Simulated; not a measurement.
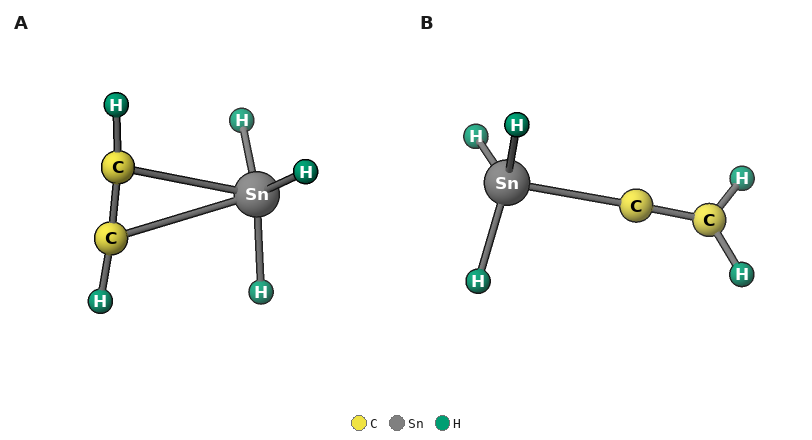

2 stationary structures of one formula. Charge +1, singlet. Geometries: PBE0-D4/def2-TZVP. Electronic energies: RHF-CCSD(T) (frozen core)/def2-TZVPP, without zero-point energy. No frequency run is at hand to confirm each as a minimum. Each is one conformer, not always the lowest.

> Which is lowest in energy, and by how much?

A is lowest (Cs); B lies 86.7 kJ/mol above it.

Give E(B) − E(A) in kJ/mol at these levels too: PBE0-D4/def2-TZVP; PBE0-D4/def2-TZVPP; r2SCAN-D4/def2-TZVPP; RHF-CCSD(T) (frozen core)/def2-TZVPP; ωB97M-V/def2-TZVPP; B3LYP-D4/def2-TZVPP; PBE-D4/def2-TZVPP.

```
                               level  E(B) − E(A) (kJ/mol)
                   PBE0-D4/def2-TZVP                 +82.1
                  PBE0-D4/def2-TZVPP                 +82.3
                r2SCAN-D4/def2-TZVPP                 +80.5
RHF-CCSD(T) (frozen core)/def2-TZVPP                 +86.7
                  ωB97M-V/def2-TZVPP                 +81.7
                 B3LYP-D4/def2-TZVPP                 +77.4
                   PBE-D4/def2-TZVPP                 +80.2
```

Cost: 14 timed runs behind this (inputs of 8 atoms) took 1.9 to 62 s of wall time each (median 3.7 s), on 2 threads of Arm Neoverse V2. For example: PBE-D4/def2-TZVPP (2 runs), 1.9 to 2 s each; CCSD(T)/def2-TZVPP (2 runs), 61 to 62 s each. This isn't a like-for-like benchmark. The hosts were shared with other jobs. The program was a development build.
